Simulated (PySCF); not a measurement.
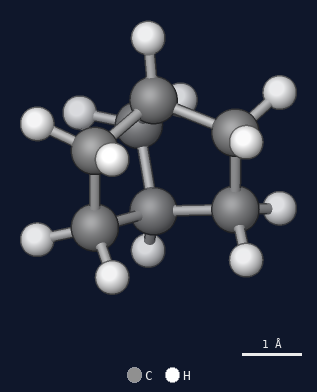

This is the input geometry for a relaxation of C₇H₁₂. A ball-and-stick model, seen at a tilt.

The start comes from GFN2-xTB.

Level of theory: PBE0-D3(BJ)/def2-SVP geometry optimisation, gas phase in PySCF 2.14.0, density-fitted response routines.

```xyz
19

C     1.1650    0.9960   -0.0558
C     1.2300   -0.3192   -0.8588
C     0.0770   -1.1406   -0.2719
C    -1.2432   -0.5160   -0.7364
C    -1.3086    0.7991    0.0666
C    -0.0176    0.7661    0.8918
C     0.1167   -0.7249    1.1981
H     2.0838    1.1580    0.5090
H     1.0078    1.8645   -0.6944
H     1.1061   -0.1583   -1.9292
H     2.1820   -0.8283   -0.7039
H     0.1518   -2.2082   -0.4749
H    -2.0832   -1.1676   -0.4936
H    -1.2522   -0.3460   -1.8125
H    -2.1819    0.8182    0.7196
H    -1.3526    1.6767   -0.5773
H    -0.0287    1.4377    1.7496
H     1.0546   -0.9780    1.6899
H    -0.7168   -1.1200    1.7765
```

Q: Predict the outcome.

A: The largest moves after the best rigid fit, 0.027 Å, are those of H9 and H14. By element the largest moves are H 0.027 Å, C 0.008 Å. Among the contacts that change: C1–H8 1.091 → 1.101 Å, C1–C2 1.542 → 1.552 Å, C3–C7 1.528 → 1.534 Å. After 3 geometry steps the energy has fallen by 0.035 eV. Largest force component: 0.39 eV/Å at the start, 0.0026 eV/Å at the end.

Final geometry:

```xyz
19

C     1.1691    1.0014   -0.0543
C     1.2342   -0.3218   -0.8630
C     0.0772   -1.1460   -0.2773
C    -1.2476   -0.5202   -0.7398
C    -1.3129    0.8039    0.0673
C    -0.0180    0.7730    0.8939
C     0.1165   -0.7249    1.1977
H     2.0968    1.1666    0.5154
H     1.0211    1.8875   -0.6907
H     1.1209   -0.1686   -1.9473
H     2.1958   -0.8359   -0.7099
H     0.1533   -2.2245   -0.4779
H    -2.0960   -1.1782   -0.4955
H    -1.2678   -0.3608   -1.8289
H    -2.1953    0.8266    0.7255
H    -1.3682    1.6963   -0.5751
H    -0.0290    1.4471    1.7628
H     1.0617   -0.9849    1.7008
H    -0.7218   -1.1274    1.7888
```

Run time: the PBE0-D3(BJ)/def2-SVP geometry optimisation behind this (19 atoms in its input) took 38 s of wall time on one thread (processor not recorded).
